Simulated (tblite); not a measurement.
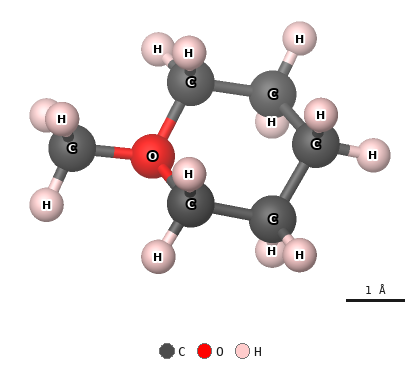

Fig. 1: The input geometry (ball-and-stick view, seen at a tilt). Bond lengths as drawn: C–C 1.52 to 1.53 Å, C–H 1.09 to 1.10 Å and C–O 1.44 to 1.46 Å.

## Relaxed scan of C6H13O (charge +1)

System: C6H13O, charge +1.
Method: GFN2-xTB relaxed scan under a harmonic restraint, gas phase (tblite 0.8.0).

The input
```
{"job": {"xc": "GFN2-xTB", "basis": "xTB", "coordinate": [["t", [6, 0, 2, 1], 0.3333333333333333], ["t", [0, 2, 6, 1], 0.3333333333333333], ["t", [2, 6, 0, 1], 0.3333333333333333]], "kind": "drive"}, "charge": 1, "multiplicity": 1}
C     -2.325787    -0.451958     0.033306
O     -0.934013    -0.180559    -0.215577
C     -0.529645     1.123272     0.312820
C      0.888352     1.435278    -0.139953
C      1.848871     0.360187     0.357328
C      1.361498    -0.995120    -0.143936
C     -0.069795    -1.239359     0.308535
H     -2.543449    -0.496001     1.102738
H     -2.578095    -1.403153    -0.434679
H     -2.916728     0.336609    -0.431832
H     -1.233545     1.855516    -0.087318
H     -0.601827     1.105894     1.405819
H      1.164230     2.414504     0.249896
H      0.919186     1.485821    -1.229304
H      1.890160     0.366433     1.447904
H      2.852427     0.556010    -0.014603
H      1.408670    -1.027007    -1.233366
H      1.984761    -1.800558     0.243077
H     -0.142606    -1.254361     1.401491
H     -0.447811    -2.180769    -0.094705
```

The first line tells a small driver script what to run in tblite; the rest is the geometry in Å.

Hardware: 1 CPU thread, shared host.

Command:
```bash
OMP_NUM_THREADS=1 python <driver script> task.json out
```

Log
```
point  coordinate     E/eV
  0     25.800     -628.64956
  1     18.300     -628.53612
  2     10.100     -628.39881
  3      0.200     -628.32935
  4     -9.300     -628.37028
  5    -18.100     -628.48877
  6    -25.300     -628.58569
  7    -31.300     -628.60123
```

Summary

| quantity | value |
| --- | --- |
| outcome | converged |
| wall time | 2.7 s |
| peak memory | 0.19 GiB |

Hardware used: one thread of Arm Neoverse N1. The machine was shared with other jobs.
